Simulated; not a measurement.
Nudged elastic band of CH4AlFO

System: CH4AlFO.
Method: RKS BLYP-D4/def2-SVP.

It belongs to a series of runs on one base structure; here: band between the two ends. Figures and captions count atoms from 1; the log counts them from 0 in places.

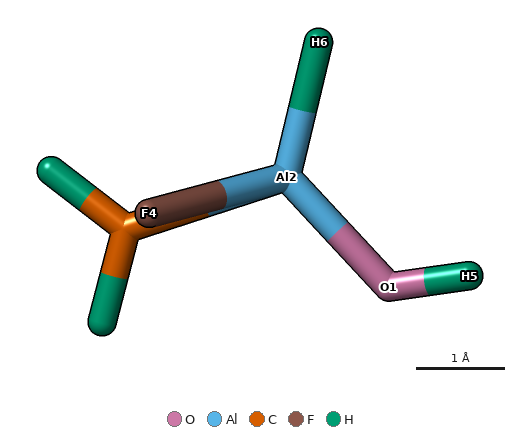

*The structure as given in the input (stick view, seen at a tilt; atoms are numbered from 1 in the order of the input). Sticks mark near contacts.*

**The input**
```yaml
crystal:
  periodic: [false, false, false]
  atoms:
    - { symbol: O, position_ang: [-1.42776, 0.787887, -1.019003] }
    - { symbol: Al, position_ang: [-0.180983, 0.662967, 0.164888] }
    - { symbol: C, position_ang: [0.464341, -1.16006, 0.487918] }
    - { symbol: F, position_ang: [1.372893, -0.379925, -0.53299] }
    - { symbol: H, position_ang: [-1.74311, 1.633845, -1.376652] }
    - { symbol: H, position_ang: [0.351804, 1.899292, 1.001125] }
    - { symbol: H, position_ang: [0.103478, -2.037436, -0.079961] }
    - { symbol: H, position_ang: [1.151438, -1.463669, 1.298975] }
basis:
  gaussian: { orbitals: def2-SVP }
hamiltonian:
  xc: blyp
  dispersion: d4
neb:
  order_check: false
  images: 7
  f_tol: 0.05
  max_iterations: 60
  initial_path: idpp
  final_atoms:
    - { symbol: O, position_ang: [-0.94325345, 1.18293567, -1.28484749] }
    - { symbol: Al, position_ang: [-0.34911485, 0.64417923, 0.2350045] }
    - { symbol: C, position_ang: [0.69938773, -1.04878378, 0.2547342] }
    - { symbol: F, position_ang: [0.82694176, -1.62185394, -1.02632494] }
    - { symbol: H, position_ang: [-1.46592437, 1.98997746, -1.42355419] }
    - { symbol: H, position_ang: [-0.6252018, 1.47103069, 1.5717131] }
    - { symbol: H, position_ang: [0.22877262, -1.79682375, 0.94011404] }
    - { symbol: H, position_ang: [1.72049336, -0.87776057, 0.67746079] }
```

Machine: 1 thread of Arm Neoverse V2, 128 GiB of memory available, shared host.

Launch command:
```bash
dft run input.yaml --threads 1 --pin off --max-ram 2048MiB --backend cpu --events-out ev --progress --plain --runs-dir out
```

**Log**
```
Engine: dft, aarch64-unknown-linux-gnu
Functional definition: BLYP
  parameter beta = 0.0042
  parameter a = 0.04918
  parameter b = 0.132
  parameter c = 0.2533
  parameter d = 0.349
  exchange = b88_x(beta = beta)
  correlation = lyp_c(a = a, b = b, c = c, d = d)
874 factors; their error is unknown
mean field evaluation 1: about -12445.7112 eV, gradient 7.1e1 eV
mean field evaluation 2: about -12379.7286 eV, gradient 1.7e2 eV
mean field evaluation 4: about -12455.5132 eV, gradient 1.4e1 eV
mean field evaluation 8: about -12455.9897 eV, gradient 6.4e-2 eV
mean field evaluation 16: about -12455.9455 eV, gradient 3.8e-5 eV
mean field -12455.94554158 eV, -457.7475557100 hartree, gradient 3.8e-5 eV, S^2 0.000000; 0 other end points of the search recorded, 0 dependent functions left out
the calculation of the forces begins
reference -12455.94586358 eV, -457.7475675432 hartree; 20, 20 occupied and 60, 60 virtual orbitals, 874 factors
874 factors; their error is unknown
mean field evaluation 32: about -12455.8785 eV, gradient 2.4e-5 eV
mean field -12455.87850598 eV, -457.7450921971 hartree, gradient 2.4e-5 eV, S^2 0.000000; 0 other end points of the search recorded, 0 dependent functions left out
[... from here on the field's lines of each further geometry are left out, up to the last ...]
NEB iter   1: max|band force component| = 1.146e0 eV/Å  barrier→ = 0.2514 eV  barrier← = 0.1740 eV  Δτ_max = 0.0699 Å  (231 SCF iters)
NEB iter   2: max|band force component| = 8.924e-1 eV/Å  barrier→ = 0.1906 eV  barrier← = 0.1132 eV  Δτ_max = 0.2000 Å  (196 SCF iters)
NEB iter   3: max|band force component| = 2.753e0 eV/Å  barrier→ = 0.2580 eV  barrier← = 0.1806 eV  Δτ_max = 0.0991 Å  (211 SCF iters)
NEB iter   4: max|band force component| = 3.407e-1 eV/Å  barrier→ = 0.1192 eV  barrier← = 0.0418 eV  CI = image 3  Δτ_max = 0.1261 Å  (207 SCF iters)
NEB iter   5: max|band force component| = 2.639e-1 eV/Å  barrier→ = 0.1013 eV  barrier← = 0.0240 eV  CI = image 4  Δτ_max = 0.1625 Å  (200 SCF iters)
NEB iter   6: max|band force component| = 1.890e-1 eV/Å  barrier→ = 0.0997 eV  barrier← = 0.0224 eV  CI = image 4  Δτ_max = 0.0596 Å  (198 SCF iters)
NEB iter   7: max|band force component| = 1.178e-1 eV/Å  barrier→ = 0.0990 eV  barrier← = 0.0217 eV  CI = image 4  Δτ_max = 0.0374 Å  (200 SCF iters)
NEB iter   8: max|band force component| = 6.010e-2 eV/Å  barrier→ = 0.0990 eV  barrier← = 0.0216 eV  CI = image 4  Δτ_max = 0.0364 Å  (194 SCF iters)
the calculation of the forces begins
reference -12455.87581573 eV, -457.7449933321 hartree; 20, 20 occupied and 60, 60 virtual orbitals, 874 factors
874 factors; their error is unknown
mean field -12455.85675588 eV, -457.7442928956 hartree, gradient 9.3e-6 eV, S^2 0.000000; 1 other end points of the search recorded, 0 dependent functions left out
the calculation of the forces begins
reference -12455.85706807 eV, -457.7443043684 hartree; 20, 20 occupied and 60, 60 virtual orbitals, 874 factors
NEB iter   9: max|band force component| = 4.082e-2 eV/Å  barrier→ = 0.0990 eV  barrier← = 0.0216 eV  CI = image 4  Δτ_max = 0.0000 Å  (367 SCF iters)
```

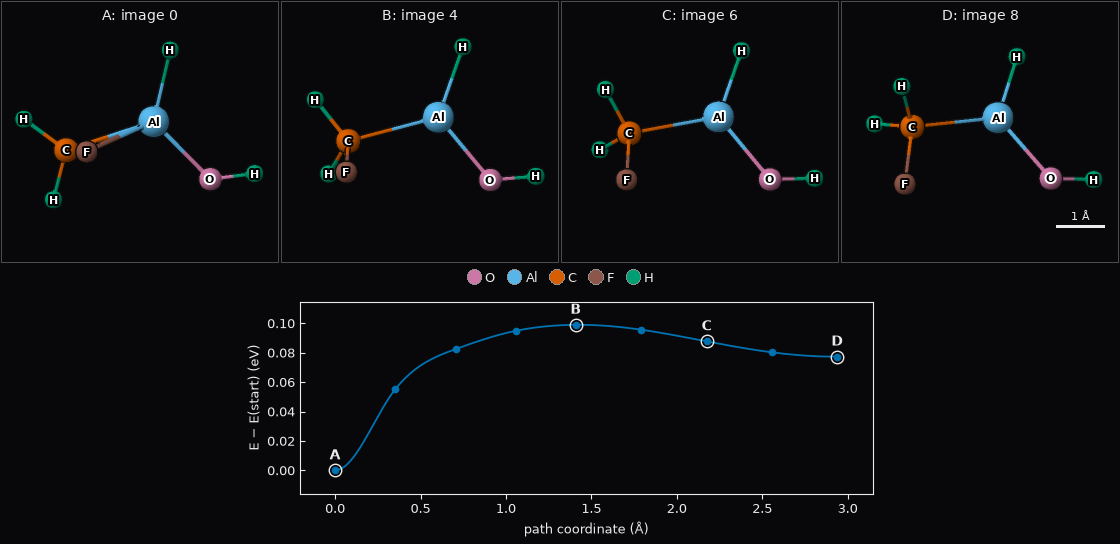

*Images of the last band (counted from 0; ball-and-stick, seen at a tilt) above the energy along the path; the line is a cubic interpolation that uses the forces.*

The highest image is number 4, 0.099 eV above the start and 0.022 eV above the end (the climbing image); the end lies 0.077 eV above the start. The path is 2.94 Å long. The band converged in 9 iterations.

```
Total energy: -12456.10078029 eV, -457.7532606275 hartree
Atom 0 at    -1.025141     1.088920    -1.239977 Å, force    -0.000390     0.002845     0.002765 eV/Å
Atom 1 at    -0.253799     0.703167     0.248144 Å, force     0.000710    -0.002413    -0.000130 eV/Å
Atom 2 at     0.565149    -1.115205     0.302503 Å, force    -0.001814    -0.001073     0.001844 eV/Å
Atom 3 at     1.493704    -1.174408    -0.774211 Å, force     0.001006     0.001188    -0.000562 eV/Å
Atom 4 at    -1.413438     1.952687    -1.456904 Å, force    -0.000448    -0.001206    -0.002839 eV/Å
Atom 5 at    -0.210398     1.758327     1.443988 Å, force     0.000917    -0.000192    -0.000191 eV/Å
Atom 6 at    -0.176291    -1.938094     0.171422 Å, force     0.000924     0.000380     0.000101 eV/Å
Atom 7 at     1.112315    -1.332493     1.249335 Å, force    -0.000905     0.000473    -0.000988 eV/Å
Dipole moment:    -0.277645     0.218703     0.256888 e Å
this run last wrote the band of iteration 9 to [file]
```

**The last band as extended XYZ (Å, eV, eV/Å)**
```
8
Properties=species:S:1:pos:R:3:forces:R:3 image=0 energy=-12456.19948
O    -1.4278    0.7879   -1.0190    0.0036   0.0008   0.0025
Al   -0.1810    0.6630    0.1649    0.0003  -0.0032  -0.0006
C     0.4643   -1.1601    0.4879   -0.0024   0.0055  -0.0011
F     1.3729   -0.3799   -0.5330   -0.0081  -0.0076   0.0072
H    -1.7431    1.6338   -1.3767    0.0000  -0.0013  -0.0012
H     0.3518    1.8993    1.0011   -0.0001   0.0012   0.0002
H     0.1035   -2.0374   -0.0800    0.0026   0.0020  -0.0045
H     1.1514   -1.4637    1.2990    0.0042   0.0025  -0.0025
8
Properties=species:S:1:pos:R:3:forces:R:3 image=1 energy=-12456.14425
O    -1.3698    0.8430   -1.0837    0.0084   0.0011   0.0385
Al   -0.2357    0.6700    0.2030   -0.0020  -0.0058  -0.0408
C     0.5177   -1.1270    0.4167   -0.0468  -0.0070   0.0307
F     1.5173   -0.6230   -0.5618   -0.0345   0.0962   0.0326
H    -1.6787    1.7079   -1.4018    0.0037  -0.0164  -0.0123
H     0.2347    1.9083    1.0800    0.0481  -0.0094  -0.0299
H     0.0304   -2.0129   -0.0342    0.0153  -0.0301  -0.0300
H     1.0763   -1.4234    1.3260    0.0078  -0.0286   0.0111
8
Properties=species:S:1:pos:R:3:forces:R:3 image=2 energy=-12456.11703
O    -1.2967    0.9089   -1.1348    0.0110   0.0203   0.0460
Al   -0.2563    0.6946    0.2223   -0.0036  -0.0137  -0.0276
C     0.5621   -1.1065    0.3548   -0.0085  -0.0090  -0.0142
F     1.6299   -0.8835   -0.5935   -0.0059   0.0225   0.0288
H    -1.6345    1.7778   -1.4112   -0.0106  -0.0226  -0.0133
H     0.1075    1.9104    1.1839    0.0202   0.0025  -0.0115
H    -0.0443   -1.9671   -0.0025    0.0101   0.0058  -0.0100
H     1.0244   -1.3917    1.3253   -0.0128  -0.0057   0.0017
8
Properties=species:S:1:pos:R:3:forces:R:3 image=3 energy=-12456.10456
O    -1.1727    0.9918   -1.1913    0.0115   0.0189   0.0192
Al   -0.2503    0.7061    0.2341   -0.0034  -0.0184  -0.0113
C     0.5746   -1.1057    0.3214   -0.0303  -0.0038   0.0281
F     1.5919   -1.0615   -0.6811    0.0218   0.0159  -0.0119
H    -1.5375    1.8585   -1.4372   -0.0116  -0.0138  -0.0080
H    -0.0523    1.8515    1.3253    0.0132   0.0054  -0.0067
H    -0.1190   -1.9429    0.0792    0.0019  -0.0007  -0.0093
H     1.0574   -1.3548    1.2940   -0.0031  -0.0036   0.0000
8
Properties=species:S:1:pos:R:3:forces:R:3 image=4 energy=-12456.10047
O    -1.0251    1.0889   -1.2400   -0.0004   0.0028   0.0028
Al   -0.2538    0.7032    0.2481    0.0007  -0.0024  -0.0001
C     0.5651   -1.1152    0.3025   -0.0018  -0.0011   0.0018
F     1.4937   -1.1744   -0.7742    0.0010   0.0012  -0.0006
H    -1.4134    1.9527   -1.4569   -0.0004  -0.0012  -0.0028
H    -0.2104    1.7583    1.4440    0.0009  -0.0002  -0.0002
H    -0.1763   -1.9381    0.1714    0.0009   0.0004   0.0001
H     1.1123   -1.3325    1.2493   -0.0009   0.0005  -0.0010
8
Properties=species:S:1:pos:R:3:forces:R:3 image=5 energy=-12456.10380
O    -0.8674    1.1994   -1.2736    0.0048   0.0053   0.0025
Al   -0.2629    0.6943    0.2548   -0.0005  -0.0048  -0.0024
C     0.5516   -1.1273    0.2805   -0.0005   0.0054   0.0029
F     1.3706   -1.2878   -0.8642   -0.0023  -0.0054  -0.0087
H    -1.2652    2.0669   -1.4555    0.0019   0.0008  -0.0029
H    -0.3848    1.6381    1.5361   -0.0074  -0.0037   0.0026
H    -0.2220   -1.9328    0.2761   -0.0013  -0.0007   0.0075
H     1.1722   -1.3080    1.1900    0.0053   0.0030  -0.0015
8
Properties=species:S:1:pos:R:3:forces:R:3 image=6 energy=-12456.11172
O    -0.7021    1.3158   -1.2824    0.0055   0.0043  -0.0016
Al   -0.2779    0.6808    0.2574   -0.0010  -0.0035  -0.0002
C     0.5291   -1.1426    0.2580    0.0017   0.0037  -0.0008
F     1.2306   -1.3874   -0.9432   -0.0073  -0.0061  -0.0049
H    -1.1002    2.1886   -1.4353    0.0033   0.0031  -0.0007
H    -0.5586    1.5070    1.5940   -0.0097  -0.0057   0.0016
H    -0.2553   -1.9302    0.3780    0.0002  -0.0002   0.0098
H     1.2263   -1.2892    1.1178    0.0072   0.0045  -0.0032
8
Properties=species:S:1:pos:R:3:forces:R:3 image=7 energy=-12456.11917
O    -0.5322    1.4301   -1.2630    0.0039   0.0021  -0.0004
Al   -0.3000    0.6639    0.2576   -0.0012  -0.0016  -0.0006
C     0.4981   -1.1612    0.2329    0.0001   0.0010  -0.0008
F     1.0775   -1.4725   -1.0140   -0.0057  -0.0034  -0.0022
H    -0.9161    2.3135   -1.3894    0.0027   0.0021   0.0005
H    -0.7329    1.3775    1.6184   -0.0065  -0.0037  -0.0002
H    -0.2752   -1.9333    0.4716    0.0018   0.0003   0.0065
H     1.2729   -1.2752    1.0301    0.0048   0.0031  -0.0027
8
Properties=species:S:1:pos:R:3:forces:R:3 image=8 energy=-12456.12211
O    -0.4535    1.4906   -1.2323   -0.0018  -0.0023   0.0006
Al   -0.3105    0.6538    0.2619    0.0085   0.0027  -0.0099
C     0.4795   -1.1735    0.2103   -0.0051  -0.0003  -0.0028
F     0.8337   -1.5739   -1.0935   -0.0028   0.0024   0.0129
H    -0.8214    2.3836   -1.3369    0.0002   0.0007  -0.0007
H    -0.7887    1.3185    1.6317   -0.0032  -0.0006   0.0072
H    -0.2314   -1.9234    0.6382    0.0053  -0.0014  -0.0039
H     1.3843   -1.2328    0.8649   -0.0011  -0.0012  -0.0034
```

**Results in brief**

- outcome: converged
- highest image above the start: 0.099 eV
- highest image above the end: 0.022 eV
- wall time: 2.3 min
- peak memory: 0.14 GiB

**Remarks**

Whether the highest image is a saddle point, and of what order, was not checked.
